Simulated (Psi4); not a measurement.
Single-point calculation, with input and output: C2H6B

The run: single-point calculation of C2H6B, multiplicity 4, SMILES [CH2]BC. Method and program: revPBE/6-311+G**, UKS (Psi4 1.11).

The geometry is that of the parent species in another charge or spin state. The geometry comes from this level: PBE0-D4/def2-TZVP.

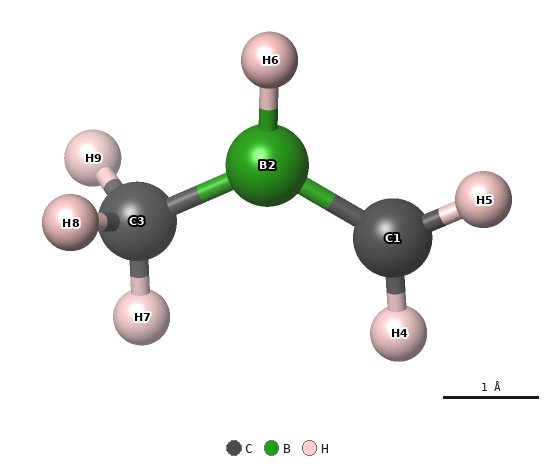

Figure 1. The structure (ball-and-stick view, seen at a tilt; atoms are numbered from 1 in the order of the input). Bond lengths as drawn: B–C 1.53 to 1.56 Å, B–H 1.20 Å and C–H 1.09 to 1.10 Å.

### The input (run.py)
```python
import psi4

psi4.set_memory(2200000000)
psi4.set_num_threads(1)
psi4.set_output_file('psi4.out', False)

with open('c2h6b.xyz') as f:
    atoms = ''.join(f.readlines()[2:])
molecule = psi4.geometry('0 4\n' + atoms + 'symmetry c1')

psi4.set_options({
    'basis': '6-311+G**',
    'reference': 'uks',
    'puream': True,
    'e_convergence': 1e-09,
    'd_convergence': 1e-08,
    'scf_type': 'pk',
    'dft_radial_points': 99,
    'dft_spherical_points': 590,
    'maxiter': 100,
})

E, wfn = psi4.energy('revpbe', return_wfn=True)
psi4.oeprop(wfn, 'LOWDIN_CHARGES', 'MULLIKEN_CHARGES', 'DIPOLE', title='REVPBE')
print('E =', round(E, 9))
```

### File c2h6b.xyz
```
9
C2H6B
C     -0.840100     0.743300    -1.023500
B      0.191800     0.540800     0.089100
C      0.525000    -0.860100     0.691800
H     -1.406600    -0.078400    -1.457800
H     -1.074500     1.714900    -1.450600
H      0.769100     1.506600     0.513000
H     -0.036500    -1.695300     0.267500
H      1.596100    -1.069200     0.576400
H      0.364200    -0.849200     1.777100
```

Hardware: 1 thread of Intel Xeon @ 2.50GHz (Skylake/Cascade Lake), 32 GiB of memory available, shared host.

Run as:
```bash
python run.py
```

### What the program printed
```
Psi4 1.11 release

   => Loading Basis Set <=

    Name: 6-311+G**
    Role: ORBITAL
    Keyword: BASIS

         ---------------------------------------------------------
                                   SCF
                              UKS Reference
                        1 Threads,   2098 MiB Core
         ---------------------------------------------------------

  ==> Geometry <==

    Molecular point group: c1
    Full point group: C1

    Geometry (in Angstrom), charge = 0, multiplicity = 4:

       Center              X                  Y                   Z               Mass
    ------------   -----------------  -----------------  -----------------  -----------------
         C           -0.804632618221     0.643974091596    -0.955980312006    12.000000000000
         B            0.227267381779     0.441474091596     0.156619687994    11.009305360000
         C            0.560467381779    -0.959425908404     0.759319687994    12.000000000000
         H           -1.371132618221    -0.177725908404    -1.390280312006     1.007825032230
         H           -1.039032618221     1.615574091596    -1.383080312006     1.007825032230
         H            0.804567381779     1.407274091596     0.580519687994     1.007825032230
         H           -0.001032618221    -1.794625908404     0.335019687994     1.007825032230
         H            1.631567381779    -1.168525908404     0.643919687994     1.007825032230
         H            0.399667381779    -0.948525908404     1.844619687994     1.007825032230

  Running in c1 symmetry.

  Rotational constants: A =      1.38449  B =      0.26924  C =      0.23493 [cm^-1]
  Rotational constants: A =  41506.02468  B =   8071.54771  C =   7042.90203 [MHz]
  Nuclear repulsion =   60.660846416013079

  Charge       = 0
  Multiplicity = 4
  Electrons    = 23
  Nalpha       = 13
  Nbeta        = 10

  ==> Algorithm <==

  SCF Algorithm Type is PK.
  DIIS enabled.
  MOM disabled.
  Fractional occupation disabled.
  Guess Type is SAD.
  Energy threshold   = 1.00e-09
  Density threshold  = 1.00e-08
  Integral threshold = 1.00e-12

  ==> Primary Basis <==

  Basis Set: 6-311+G**
    Blend: 6-311+G**
    Number of shells: 54
    Number of basis functions: 102
    Number of Cartesian functions: 105
    Spherical Harmonics?: true
    Max angular momentum: 2

  ==> DFT Potential <==

   => LibXC <=

    Version 7.1.2

   => Composite Functional: REVPBE <=

    revPBE GGA Exchange-Correlation Functional

    Deriv               =              1
    GGA                 =           TRUE
    Meta                =          FALSE

    Exchange Hybrid     =          FALSE
    MP2 Hybrid          =          FALSE

   => Exchange Functionals <=

    1.0000   XC_GGA_X_PBE_R

   => Correlation Functionals <=

    1.0000     XC_GGA_C_PBE

   => LibXC Density Thresholds  <==

    XC_GGA_C_PBE:  1.00E-12
    XC_GGA_X_PBE_R:  1.00E-15

   => Molecular Quadrature <=

    Radial Scheme          =       TREUTLER
    Pruning Scheme         =           NONE
    Nuclear Scheme         =       TREUTLER

    Blocking Scheme        =         OCTREE
    BS radius alpha        =              1
    Pruning alpha          =              1
    Radial Points          =             99
    Spherical Points       =            590
    Total Points           =         502250
    Total Blocks           =           3590
    Max Points             =            256
    Max Functions          =            102
    Weights Tolerance      =       1.00E-15

  ==> Integral Setup <==

  Using in-core PK algorithm.
   Calculation information:
      Number of atoms:                   9
      Number of AO shells:              54
      Number of primitives:             93
      Number of atomic orbitals:       105
      Number of basis functions:       102

      Integral cutoff                 1.00e-12
      Number of threads:                 1

  Performing in-core PK
  Using 27599262 doubles for integral storage.
  We computed 1051312 shell quartets total.
  Whereas there are 1103355 unique shell quartets.

  ==> DiskJK: Disk-Based J/K Matrices <==

    J tasked:                  Yes
    K tasked:                   No
    wK tasked:                  No
    Memory [MiB]:              825
    Schwarz Cutoff:          1E-12

  Cached 50.0% of DFT collocation blocks in 0.627 [GiB].

  Minimum eigenvalue in the overlap matrix is 6.2253654303E-04.
  Reciprocal condition number of the overlap matrix is 7.2930468982E-05.
    Using symmetric orthogonalization.

  ==> Pre-Iterations <==

  SCF Guess: Superposition of Atomic Densities via on-the-fly atomic UHF (no occupation information).

   -------------------------
    Irrep   Nso     Nmo
   -------------------------
     A        102     102
   -------------------------
    Total     102     102
   -------------------------

  ==> Iterations <==

                        Total Energy        Delta E     RMS |[F,P]|

   @UKS iter SAD:  -103.77217961139374   -1.03772e+02   0.00000e+00
   @UKS iter   1:  -103.77305398355759   -8.74372e-04   1.01789e-02 ADIIS/DIIS
   @UKS iter   2:  -102.26823851056642    1.50482e+00   1.64116e-02 ADIIS/DIIS
   @UKS iter   3:  -104.35741789025974   -2.08918e+00   1.45406e-03 ADIIS/DIIS
   @UKS iter   4:  -104.33672920406354    2.06887e-02   2.13859e-03 ADIIS/DIIS
   @UKS iter   5:  -104.35479916198506   -1.80700e-02   1.67584e-03 ADIIS/DIIS
   @UKS iter   6:  -104.37503655802129   -2.02374e-02   3.26243e-04 ADIIS/DIIS
   @UKS iter   7:  -104.37517674770365   -1.40190e-04   2.72101e-04 ADIIS/DIIS
   @UKS iter   8:  -104.37582716676752   -6.50419e-04   6.55260e-05 DIIS
   @UKS iter   9:  -104.37584598680684   -1.88200e-05   4.39727e-05 DIIS
   @UKS iter  10:  -104.37585968192602   -1.36951e-05   1.56374e-05 DIIS
   @UKS iter  11:  -104.37586083081632   -1.14889e-06   9.77866e-06 DIIS
   @UKS iter  12:  -104.37586138342598   -5.52610e-07   4.47794e-06 DIIS
   @UKS iter  13:  -104.37586152653753   -1.43112e-07   1.07117e-06 DIIS
   @UKS iter  14:  -104.37586153246073   -5.92320e-09   5.12207e-07 DIIS
   @UKS iter  15:  -104.37586153445989   -1.99915e-09   5.12442e-08 DIIS
   @UKS iter  16:  -104.37586153447873   -1.88436e-11   1.78960e-08 DIIS
   @UKS iter  17:  -104.37586153448142   -2.68585e-12   1.22123e-09 DIIS
  Energy and wave function converged.

  ==> Post-Iterations <==

   Electrons on quadrature grid:
      Nalpha   =   13.0000027385 ; deviation = 2.738e-06
      Nbeta    =   10.0000003126 ; deviation = 3.126e-07
      Ntotal   =   23.0000030511 ; deviation = 3.051e-06

   @Spin Contamination Metric:   5.387602877E-03
   @S^2 Expected:                3.750000000E+00
   @S^2 Observed:                3.755387603E+00
   @S   Expected:                1.500000000E+00
   @S   Observed:                1.500000000E+00

    Orbital Energies [Eh]
    ---------------------

    Alpha Occupied:

       1A     -9.904111     2A     -9.894836     3A     -6.490777
       4A     -0.665707     5A     -0.619559     6A     -0.465701
       7A     -0.400189     8A     -0.378240     9A     -0.368540
      10A     -0.330926    11A     -0.308015    12A     -0.228442
      13A     -0.052630

    Alpha Virtual:

      14A     -0.019568    15A      0.000496    16A      0.004728
      17A      0.020048    18A      0.045702    19A      0.050662
      20A      0.064569    21A      0.065047    22A      0.077012
      23A      0.088640    24A      0.102696    25A      0.116417
      26A      0.125901    27A      0.133590    28A      0.139770
      29A      0.152249    30A      0.183157    31A      0.234223
      32A      0.276062    33A      0.290182    34A      0.321148
      35A      0.341517    36A      0.362428    37A      0.411262
      38A      0.412567    39A      0.423429    40A      0.475821
      41A      0.507583    42A      0.524558    43A      0.531139
      44A      0.544633    45A      0.548992    46A      0.597820
      47A      0.614455    48A      0.666023    49A      0.692837
      50A      0.730191    51A      0.750970    52A      0.758389
      53A      0.840970    54A      0.966849    55A      0.987569
      56A      1.119821    57A      1.157446    58A      1.197905
      59A      1.245911    60A      1.378540    61A      1.415149
      62A      1.422197    63A      1.442898    64A      1.488660
      65A      1.499384    66A      1.536594    67A      1.578808
      68A      1.650175    69A      1.677460    70A      1.681658
      71A      1.777255    72A      1.808259    73A      1.878918
      74A      1.914801    75A      1.932660    76A      1.937719
      77A      2.019679    78A      2.097008    79A      2.154869
      80A      2.195649    81A      2.289866    82A      2.344657
      83A      2.395933    84A      2.418165    85A      2.442486
      86A      2.444251    87A      2.481934    88A      2.524365
      89A      2.556210    90A      2.596128    91A      2.690757
      92A      2.692000    93A      2.773348    94A      2.835256
      95A      3.433645    96A      3.643216    97A      3.663125
      98A      3.702099    99A      3.792169   100A     14.419931
     101A     23.615898   102A     23.710352

    Beta Occupied:

       1A     -9.901358     2A     -9.881705     3A     -6.479964
       4A     -0.645840     5A     -0.579900     6A     -0.412597
       7A     -0.383486     8A     -0.360607     9A     -0.357691
      10A     -0.287314

    Beta Virtual:

      11A     -0.277496    12A     -0.132242    13A     -0.007091
      14A      0.011528    15A      0.021979    16A      0.030111
      17A      0.044593    18A      0.056335    19A      0.059514
      20A      0.080724    21A      0.081297    22A      0.098091
      23A      0.103013    24A      0.113060    25A      0.136346
      26A      0.144283    27A      0.157700    28A      0.162006
      29A      0.179198    30A      0.210234    31A      0.251891
      32A      0.301514    33A      0.317144    34A      0.347803
      35A      0.378501    36A      0.399930    37A      0.427298
      38A      0.440605    39A      0.444631    40A      0.496822
      41A      0.528410    42A      0.548203    43A      0.552053
      44A      0.583298    45A      0.609241    46A      0.626449
      47A      0.633312    48A      0.679342    49A      0.715398
      50A      0.779102    51A      0.800645    52A      0.821770
      53A      0.860028    54A      0.997131    55A      1.031460
      56A      1.165454    57A      1.210073    58A      1.231754
      59A      1.270864    60A      1.387425    61A      1.446854
      62A      1.466752    63A      1.469461    64A      1.509084
      65A      1.512346    66A      1.587226    67A      1.603452
      68A      1.668889    69A      1.716221    70A      1.740612
      71A      1.830739    72A      1.840553    73A      1.955115
      74A      1.966172    75A      1.967371    76A      1.969821
      77A      2.041365    78A      2.118784    79A      2.175851
      80A      2.211395    81A      2.313228    82A      2.357935
      83A      2.427905    84A      2.454148    85A      2.454736
      86A      2.479081    87A      2.493819    88A      2.542496
      89A      2.584168    90A      2.635866    91A      2.719784
      92A      2.791085    93A      2.802128    94A      2.855101
      95A      3.467698    96A      3.672634    97A      3.677684
      98A      3.728149    99A      3.814488   100A     14.436661
     101A     23.632714   102A     23.715065

    Final Occupation by Irrep:
              A
    DOCC [    10 ]
    SOCC [     3 ]
    NA   [    13 ]
    NB   [    10 ]

  @UKS Final Energy:  -104.37586153448142

   => Energetics <=

    Nuclear Repulsion Energy =             60.6608464160130794
    One-Electron Energy =                -258.3356759718624289
    Two-Electron Energy =                 110.3594280037631563
    DFT Exchange-Correlation Energy =     -17.0604599823952192
    Empirical Dispersion Energy =           0.0000000000000000
    VV10 Nonlocal Energy =                  0.0000000000000000
    Total Energy =                       -104.3758615344814160

  UHF NO Occupations:
  HONO-2 :   11  A 1.0000000
  HONO-1 :   12  A 1.0000000
  HONO-0 :   13  A 1.0000000
  LUNO+0 :   14  A 0.0012055
  LUNO+1 :   15  A 0.0009007
  LUNO+2 :   16  A 0.0002264
  LUNO+3 :   17  A 0.0001522

Computation Completed

Properties will be evaluated at   0.000000,   0.000000,   0.000000 [a0]

Properties computed using the SCF density matrix

 Multipole Moments:

 ------------------------------------------------------------------------------------
     Multipole            Electronic (a.u.)      Nuclear  (a.u.)        Total (a.u.)
 ------------------------------------------------------------------------------------

 L = 1.  Multiply by 2.5417464519 to convert [e a0] to [Debye]
 Dipole X            :         -0.1714245            0.1813188            0.0098943
 Dipole Y            :          1.1233805           -1.4208773           -0.2974968
 Dipole Z            :         -0.3814274            0.4419178            0.0604904
 Magnitude           :                                                    0.3037455

 ------------------------------------------------------------------------------------

	total time  =         59 seconds =       0.98 minutes

Properties will be evaluated at   0.000000,   0.000000,   0.000000 [a0]

Properties computed using the REVPBE density matrix

 Multipole Moments:

 ------------------------------------------------------------------------------------
     Multipole            Electronic (a.u.)      Nuclear  (a.u.)        Total (a.u.)
 ------------------------------------------------------------------------------------

 L = 1.  Multiply by 2.5417464519 to convert [e a0] to [Debye]
 Dipole X            :         -0.1714245            0.1813188            0.0098943
 Dipole Y            :          1.1233805           -1.4208773           -0.2974968
 Dipole Z            :         -0.3814274            0.4419178            0.0604904
 Magnitude           :                                                    0.3037455

 ------------------------------------------------------------------------------------
  Mulliken Charges: (a.u.)
   Center  Symbol    Alpha    Beta     Spin     Total
       1     C     3.73757  2.61580  1.12178 -0.35337
       2     B     3.25770  1.90536  1.35233 -0.16306
       3     C     3.31494  3.20916  0.10578 -0.52410
       4     H     0.42339  0.40120  0.02220  0.17541
       5     H     0.40480  0.44204 -0.03724  0.15317
       6     H     0.58047  0.24905  0.33141  0.17048
       7     H     0.43526  0.37866  0.05660  0.18608
       8     H     0.42319  0.39911  0.02408  0.17771
       9     H     0.42269  0.39963  0.02306  0.17769

   Total alpha = 13.00000, Total beta = 10.00000, Total charge = -0.00000

  Lowdin Charges: (a.u.)
   Center  Symbol    Alpha    Beta     Spin     Total
       1     C     3.55609  2.51410  1.04198 -0.07019
       2     B     3.32784  2.07817  1.24968 -0.40601
       3     C     3.14973  2.94245  0.20728 -0.09218
       4     H     0.49056  0.42535  0.06521  0.08408
       5     H     0.48175  0.45914  0.02261  0.05912
       6     H     0.55376  0.25339  0.30037  0.19285
       7     H     0.47588  0.42874  0.04714  0.09537
       8     H     0.48240  0.44911  0.03329  0.06848
       9     H     0.48199  0.44955  0.03243  0.06846

  Total alpha = 13.00000, Total beta = 10.00000, Total charge = -0.00000
```

### Standard output
```
E = -104.375861534
```

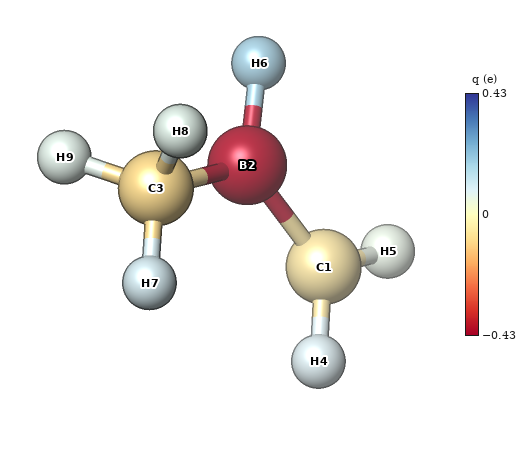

Figure 2. Löwdin charges, as the colour of each atom (ball-and-stick view, seen at a tilt; atoms are numbered from 1 in the order of the input). By element: C −0.09 to −0.07, B −0.41 and H +0.06 to +0.19 e.

### Key numbers

```csv
quantity,value
outcome,converged
total energy,−104.375862 hartree
basis functions,102
⟨S²⟩,3.755
dipole moment,0.77 D
wall time,61 s
peak memory,1.1 GiB
```
